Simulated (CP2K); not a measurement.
# C7H14 (SMILES CC(C)=CC(C)C) at AM1

What is the vertical electron affinity of C7H14 at AM1? The job is set up through an ASE script.

Program for the calculation: CP2K 2026.2.

1 further run of the same task is left out (set aside as unsound or not needed).

## Step 1: Starting point

The species is C7H14 (21 atoms), meant as a singlet with charge 0. SMILES: `CC(C)=CC(C)C`. The coordinates come from a GFN2-xTB relaxation. This is one conformer, not always the lowest.

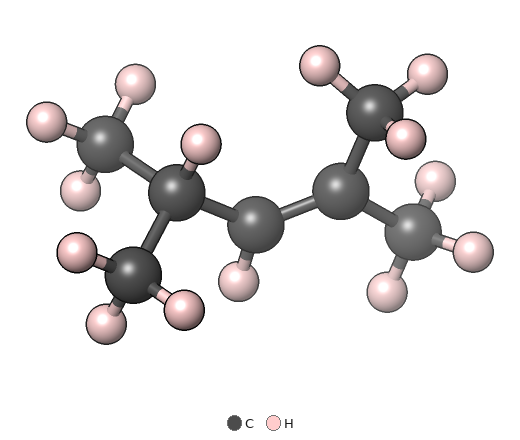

Viewed from a chosen angle; carbon dark grey, hydrogen pink.

## Step 2: Energy and gradient at AM1

File molecule.xyz:

```xyz
21

C      1.811350    -0.128890     1.203670
C      0.985240    -0.870110     0.190820
C      1.556490    -2.200050    -0.209280
C     -0.161330    -0.433260    -0.313620
C     -0.868020     0.855520    -0.007040
C     -2.331550     0.572530     0.336460
C     -0.777070     1.792550    -1.214510
H      1.669500     0.945830     1.137590
H      1.543610    -0.448680     2.211600
H      2.867170    -0.346530     1.055260
H      1.736350    -2.812170     0.674020
H      0.884330    -2.735840    -0.874610
H      2.511160    -2.063150    -0.717730
H     -0.674260    -1.047780    -1.043660
H     -0.403780     1.344830     0.852880
H     -2.849450     1.496010     0.586960
H     -2.397940    -0.103200     1.186360
H     -2.838350     0.112540    -0.509370
H      0.262080     2.022240    -1.439370
H     -1.304110     2.723510    -1.016310
H     -1.221420     1.324110    -2.090120
```

File job.py:

```python
import numpy as np
from ase.io import read
from ase.calculators.cp2k import CP2K

atoms = read("molecule.xyz")
atoms.set_cell([15.7, 15.5, 14.3])
atoms.center()
template = """
&FORCE_EVAL
   METHOD QUICKSTEP
   &DFT
      &QS
         METHOD AM1
         EPS_DEFAULT 1.0E-10
         &SE
            &COULOMB
               CUTOFF [angstrom] 50
               RC_RANGE [angstrom] 0
            &END COULOMB
            &EXCHANGE
               CUTOFF [angstrom] 50
               RC_RANGE [angstrom] 0
            &END EXCHANGE
         &END SE
      &END QS
      &POISSON
         PERIODIC NONE
         POISSON_SOLVER ANALYTIC
      &END POISSON
      &SCF
         SCF_GUESS ATOMIC
         EPS_SCF 1.0E-07
         MAX_SCF 100
         ADDED_MOS 4
         &DIAGONALIZATION
            ALGORITHM STANDARD
         &END DIAGONALIZATION
         &MIXING
            METHOD DIRECT_P_MIXING
            ALPHA 0.4
         &END MIXING
      &END SCF
      &PRINT
         &MOMENTS
            PERIODIC F
            REFERENCE COM
            MAX_MOMENT 1
         &END MOMENTS
         &MO ON
            ENERGIES T
            OCCUPATION_NUMBERS T
            NDIGITS 6
            &EACH
               QS_SCF 0
            &END EACH
            ADD_LAST NUMERIC
         &END MO
         &HIRSHFELD OFF
         &END HIRSHFELD
      &END PRINT
   &END DFT
   &SUBSYS
   &END SUBSYS
&END FORCE_EVAL
"""
cp2k = CP2K(command="cp2k.psmp -s", label="gas", inp=template, basis_set=None, basis_set_file=None, potential_file=None, pseudo_potential=None, xc=None, cutoff=None, max_scf=None, charge=None, uks=False,
            force_eval_method=None, print_level="LOW", poisson_solver=None, stress_tensor=False)
atoms.calc = cp2k
print("E / eV:", round(atoms.get_potential_energy(), 6))
forces = atoms.get_forces()
print(np.array2string(forces, precision=5, suppress_small=True))
print("largest force / (eV/A): %.4f" % np.linalg.norm(forces, axis=1).max())
```

Command:

```console
$ OMP_NUM_THREADS=1 python job.py
```

Log:

```text
E / eV: -1089.416462
[[-0.8818  -0.88339 -1.03542]
 [ 1.295   -0.22612  0.81639]
 [-0.49505  1.3173   0.39948]
 [-0.64275  0.91267  0.06466]
 [-0.37301 -0.65598 -0.97346]
 [ 1.19185  0.20267 -0.34753]
 [-0.10848 -0.83889  0.98676]
 [-0.20542  1.12229 -0.15437]
 [-0.34589 -0.35539  0.93362]
 [ 1.09352 -0.23158 -0.21183]
 [ 0.11616 -0.55141  0.92123]
 [-0.72115 -0.54017 -0.6875 ]
 [ 0.90808  0.22743 -0.51133]
 [-0.47961 -0.3833  -0.54182]
 [ 0.47256  0.49385  0.84518]
 [-0.42137  0.95607  0.22723]
 [ 0.00832 -0.6676   0.84405]
 [-0.45986 -0.45316 -0.86899]
 [ 1.04992  0.18926 -0.15295]
 [-0.53718  0.87181  0.28874]
 [-0.46383 -0.50639 -0.84212]]
largest force / (eV/A): 1.6217
```

gas.out:

```text
CP2K| version string:                                       CP2K version 2026.2
 CP2K| Input file name                                                   gas.inp

 GLOBAL| Basis set file name                                           BASIS_SET
 GLOBAL| Potential file name                                           POTENTIAL
 GLOBAL| Coordinate file name                                      __STD_INPUT__
 GLOBAL| Method name                                                        CP2K
 GLOBAL| Project name                                                        gas
 GLOBAL| Run type                                                   ENERGY_FORCE
 GLOBAL| FFT library                                                       FFTW3
 GLOBAL| Diagonalization library                                       ScaLAPACK
 GLOBAL| Global print level                                                  LOW
 GLOBAL| Total number of message passing processes                             1
 GLOBAL| Number of threads for this process                                    1
 GLOBAL| CPU model name                          Intel(R) Xeon(R) Platinum 8488C

 GENERATE|  Preliminary Number of Bonds generated:                             0
 GENERATE|  Achieved consistency in connectivity generation.

 *** WARNING in qs_kind_types.F:2264 :: Information provided in the input ***
[... 2 lines left out ...]
 *** WARNING in qs_kind_types.F:2264 :: Information provided in the input ***
[... 55 lines left out ...]
  Step     Update method      Time    Convergence         Total energy    Change
[... 18 lines left out ...]
  *** SCF run converged in    16 steps ***
[... 6 lines left out ...]
  Total energy [eV]:                                        -1089.41646248322968
[... 2 lines left out ...]
  Heat of formation [kcal/mol]:                               -15.02392176416255
[... 13 lines left out ...]
 SE_DIPOLE| Dipole type                                             non-periodic
 SE_DIPOLE| Moment [a.u.]          -0.05531793       0.00743667      -0.04168292
 SE_DIPOLE| Moment [Debye]         -0.14060414       0.01890213      -0.10594742
 SE_DIPOLE| Derivative [a.u.]       0.00000000       0.00000000       0.00000000
[... 27 lines left out ...]
 -------------------------------------------------------------------------------
```

It took 1.9 s on 1 thread of Intel Xeon Platinum 8488C (Sapphire Rapids), shared host; peak memory 0.19 GiB.

## Step 3: The doublet anion at the same level

molecule.xyz is that of step 2.

File cp2k_ase.py:

```python
import numpy as np
from ase.io import read
from ase.calculators.cp2k import CP2K

atoms = read("molecule.xyz")
atoms.set_cell([15.7, 15.5, 14.3])
atoms.center()
template = """
&FORCE_EVAL
 METHOD Quickstep
 &DFT
  CHARGE -1
  MULTIPLICITY 2
  UNRESTRICTED_KOHN_SHAM T
  &QS
   METHOD AM1
   EPS_DEFAULT 1.0E-10
   &SE
    &COULOMB
     CUTOFF [angstrom] 50
     RC_RANGE [angstrom] 0
    &END COULOMB
    &EXCHANGE
     CUTOFF [angstrom] 50
     RC_RANGE [angstrom] 0
    &END EXCHANGE
   &END SE
  &END QS
  &POISSON
   PERIODIC NONE
   POISSON_SOLVER ANALYTIC
  &END POISSON
  &SCF
   SCF_GUESS ATOMIC
   EPS_SCF 1.0E-07
   MAX_SCF 100
   ADDED_MOS 2
   &DIAGONALIZATION
    ALGORITHM STANDARD
   &END DIAGONALIZATION
   &MIXING
    METHOD DIRECT_P_MIXING
    ALPHA 0.4
   &END MIXING
  &END SCF
  &PRINT
   &MOMENTS
    PERIODIC F
    REFERENCE COM
    MAX_MOMENT 1
   &END MOMENTS
   &MO ON
    ENERGIES T
    OCCUPATION_NUMBERS T
    NDIGITS 6
    &EACH
     QS_SCF 0
    &END EACH
    ADD_LAST NUMERIC
   &END MO
   &HIRSHFELD OFF
   &END HIRSHFELD
  &END PRINT
 &END DFT
 &SUBSYS
 &END SUBSYS
&END FORCE_EVAL
"""
calculator = CP2K(command="cp2k.psmp -s", label="run", inp=template, basis_set=None, basis_set_file=None, potential_file=None, pseudo_potential=None, xc=None, cutoff=None, max_scf=None, charge=None, uks=False,
            force_eval_method=None, print_level="LOW", poisson_solver=None, stress_tensor=False)
atoms.calc = calculator
e = atoms.get_potential_energy()
f = atoms.get_forces()
print(f"energy = {e:.6f} eV")
print("forces (eV/angstrom):")
for s, v in zip(atoms.get_chemical_symbols(), f):
    print(f"{s:2s} {v[0]:10.5f} {v[1]:10.5f} {v[2]:10.5f}")
```

Command:

```console
$ OMP_NUM_THREADS=1 python cp2k_ase.py
```

Log:

```text
energy = -1088.684087 eV
forces (eV/angstrom):
C    -1.29574   -1.27622   -1.58307
C     4.53992   -1.40976    2.14813
C    -0.84593    2.02651    0.62895
C    -3.81482    2.23894   -1.17296
C     0.16417   -1.50811   -1.08235
C     1.09419    0.37464   -0.35829
C    -0.25522   -0.65382    1.00886
H    -0.20067    1.13205   -0.11443
H    -0.25345   -0.29159    1.11897
H     1.18485   -0.21578   -0.13616
H     0.21337   -0.70930    0.93107
H    -0.70011   -0.53594   -0.67743
H     1.04341    0.09389   -0.55545
H    -0.39522   -0.24352   -0.42763
H     0.44492    0.50135    0.80348
H    -0.54275    0.97845    0.25208
H     0.04768   -0.65853    0.80131
H    -0.44755   -0.45834   -0.84694
H     1.02054    0.13652   -0.12489
H    -0.56297    0.98593    0.20736
H    -0.43862   -0.50737   -0.82058
```

run.out:

```text
CP2K| version string:                                       CP2K version 2026.2
 CP2K| Input file name                                                   run.inp

 GLOBAL| Basis set file name                                           BASIS_SET
 GLOBAL| Potential file name                                           POTENTIAL
 GLOBAL| Coordinate file name                                      __STD_INPUT__
 GLOBAL| Method name                                                        CP2K
 GLOBAL| Project name                                                        run
 GLOBAL| Run type                                                   ENERGY_FORCE
 GLOBAL| FFT library                                                       FFTW3
 GLOBAL| Diagonalization library                                       ScaLAPACK
 GLOBAL| Global print level                                                  LOW
 GLOBAL| Total number of message passing processes                             1
 GLOBAL| Number of threads for this process                                    1
 GLOBAL| CPU model name                          Intel(R) Xeon(R) Platinum 8488C

 GENERATE|  Preliminary Number of Bonds generated:                             0
 GENERATE|  Achieved consistency in connectivity generation.

 *** WARNING in qs_kind_types.F:2264 :: Information provided in the input ***
[... 2 lines left out ...]
 *** WARNING in qs_kind_types.F:2264 :: Information provided in the input ***
[... 63 lines left out ...]
  Step     Update method      Time    Convergence         Total energy    Change
[... 24 lines left out ...]
  *** SCF run converged in    22 steps ***
[... 6 lines left out ...]
  Total energy [eV]:                                        -1088.68408653882329
[... 2 lines left out ...]
  Heat of formation [kcal/mol]:                                 1.86507007086283
[... 25 lines left out ...]
 SE_DIPOLE| Dipole type                                             non-periodic
 SE_DIPOLE| Moment [a.u.]           0.69429468      -0.86807849       0.01559218
 SE_DIPOLE| Moment [Debye]          1.76472088      -2.20643523       0.03963137
 SE_DIPOLE| Derivative [a.u.]       0.00000000       0.00000000       0.00000000
[... 27 lines left out ...]
 -------------------------------------------------------------------------------
```

Run time: 1.9 s. Hardware: 1 thread of Intel Xeon Platinum 8488C (Sapphire Rapids), shared host; peak memory 0.19 GiB.

## Step 4: Outcome

At AM1:

| quantity | value |
| --- | --- |
| singlet C7H14: total energy | -40.03532 Eh |
| singlet C7H14: dipole moment | 0.18 D |
| singlet C7H14: HOMO energy | -9.45 eV |
| singlet C7H14: LUMO energy | 1.31 eV |
| singlet C7H14: HOMO–LUMO gap | 10.76 eV |
| singlet C7H14: heat of formation | -15.0 kcal/mol |
| doublet anion: total energy | -40.00841 Eh |
| doublet anion: HOMO energy (highest over α and β) | 0.15 eV |
| doublet anion: LUMO energy (lowest over α and β) | 8.27 eV |
| doublet anion: heat of formation | 1.9 kcal/mol |
| vertical electron affinity (to the doublet anion) | -0.732 eV |

What this shows: The anion lies 0.73 eV (16.9 kcal/mol) above the neutral: the electron isn't bound at this level. The HOMO (doublet anion) lies at positive energy, 0.15 eV: the electron is unbound at this level or held by a compact basis; values depend on the basis.
